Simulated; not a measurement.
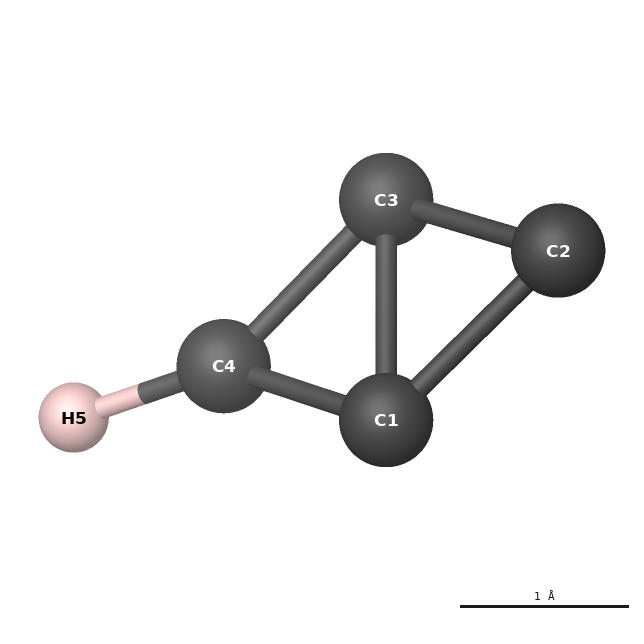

State: neutral, doublet. The geometry was computed by an optimisation with PBE-D4/def2-SVP. No frequency run is at hand to confirm it as a minimum.

Q: Which bond is the longest?

A: C1–C3, 1.512 Å.

Q: What is the dihedral angle C4–C1–C3–C2?

A: 180° in size, that is anti.

Run time: the run behind this (5 atoms in its input) took 7 s of wall time on 2 threads of Arm Neoverse V2. The host was shared, so the time is rough. The program was a development build.
